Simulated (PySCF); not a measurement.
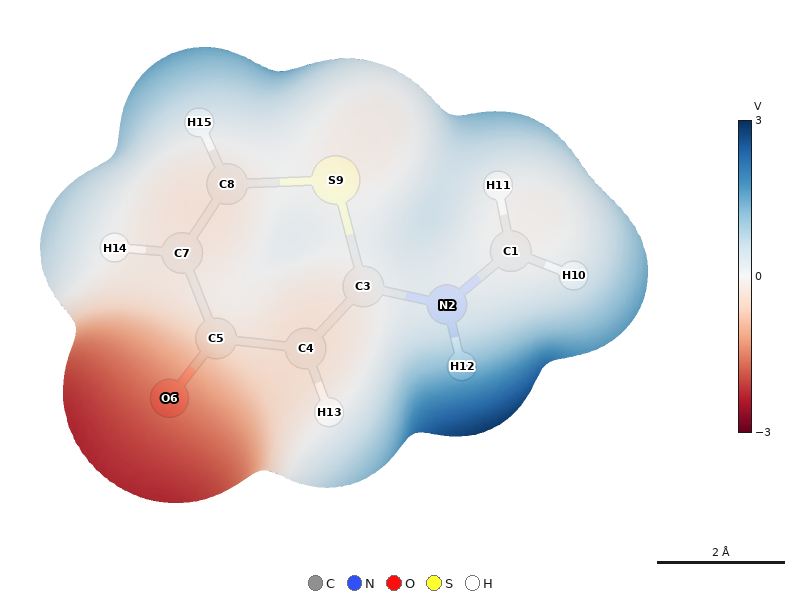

The picture shows: C$_{6}$H$_{6}$NOS (SMILES [CH2]Nc1cc(=O)ccs1) (doublet). The electrostatic potential painted on the density surface at 0.002 e/bohr³, seen at a tilt; the colour scale runs from red (negative) to blue (positive).

Geometry: GFN2-xTB.

Theory: UKS B3LYP, pcH-1 on C H N O S, non-relativistic, mean-field spin-orbit, GIAO (PySCF 2.14.0, density-fitted response routines).

```csv
atom,x (Å),y (Å),z (Å)
C,2.8585,0.6757,0.0948
N,1.9084,-0.2500,-0.1072
C,0.5594,-0.0932,-0.0444
C,-0.2861,-1.1488,-0.2672
C,-1.7209,-1.1333,-0.2183
O,-2.3935,-2.1430,-0.4216
C,-2.3597,0.1526,0.0882
C,-1.7242,1.2988,0.3290
S,-0.0043,1.5286,0.3390
H,3.8850,0.3861,0.0174
H,2.5796,1.6795,0.3396
H,2.2158,-1.1899,-0.3333
H,0.1586,-2.1084,-0.4988
H,-3.4403,0.1327,0.1116
H,-2.2407,2.2207,0.5493
```

Describe the electrostatic potential map.

Answer. The most negative region (about −2.3 V) lies over O6, the most positive (about +2.8 V) over H12. O6 is a likely acceptor of a hydrogen bond.

The PySCF run behind this (15 atoms in its input) needed 1.9 min (wall time) on one thread of Arm Neoverse V1, with a peak memory of 1 GiB. The host was shared, so the time is rough.
